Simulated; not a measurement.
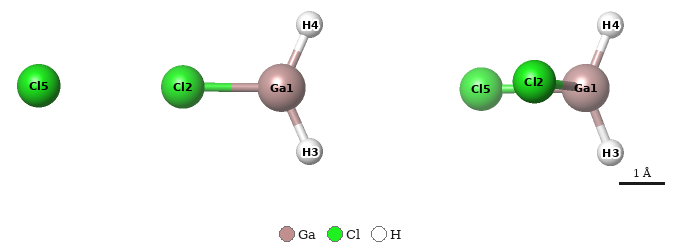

Two geometries of GaH2Cl2 (multiplicity 2), drawn at one scale. One is the start of a relaxation, the other its converged end. Style: ball-and-stick. Shown face on.

Theory: UKS PBE0/def2-SVP. Set-up: collinear spin; force threshold 0.03 eV/Å; at most 50 steps.

**Which geometry has the lower energy?**

The right one is the relaxed one. The run was meant to prepare an end point of a later path (reaction) calculation, from a guessed geometry; whether the relaxed structure still is that end point isn't judged here. The atom that moves furthest after the best rigid fit is Cl5 (2.53 Å). By element the largest moves are Cl 2.53 Å, H 0.92 Å, Ga 0.81 Å. Among the contacts that change: Ga1–Cl5 5.452 → 2.348 Å, Cl2–Cl5 3.236 → 2.667 Å, Ga1–Cl2 2.216 → 2.348 Å. New bonds form, among them: Ga1–Cl5 (5.45 → 2.35 Å). Bond angles that change, for instance: Cl2–Ga1–H3 113.9° → 109.1°. After 29 geometry steps the energy has fallen by 0.966 eV. The largest force component goes from 0.74 to 0.021 eV/Å. The forces were under the threshold at step 5 (counted from 0), but the run went on from there.

Limits of the set-up: the start holds two separate molecules, 3.2 Å apart at their closest, whose relative position is a soft coordinate and is computed without a dispersion correction.

Timing: the PBE0/def2-SVP relaxation behind this (5 atoms in its input) needed 97 s of wall time on 2 threads of Arm Neoverse V1, with a peak memory of 0.26 GiB. Command: `dft run input.yaml --threads 2 --pin off --max-ram 3072MiB --backend cpu --events-out ev --progress --plain --runs-dir out`. The host was shared with other jobs. The program was a development build.
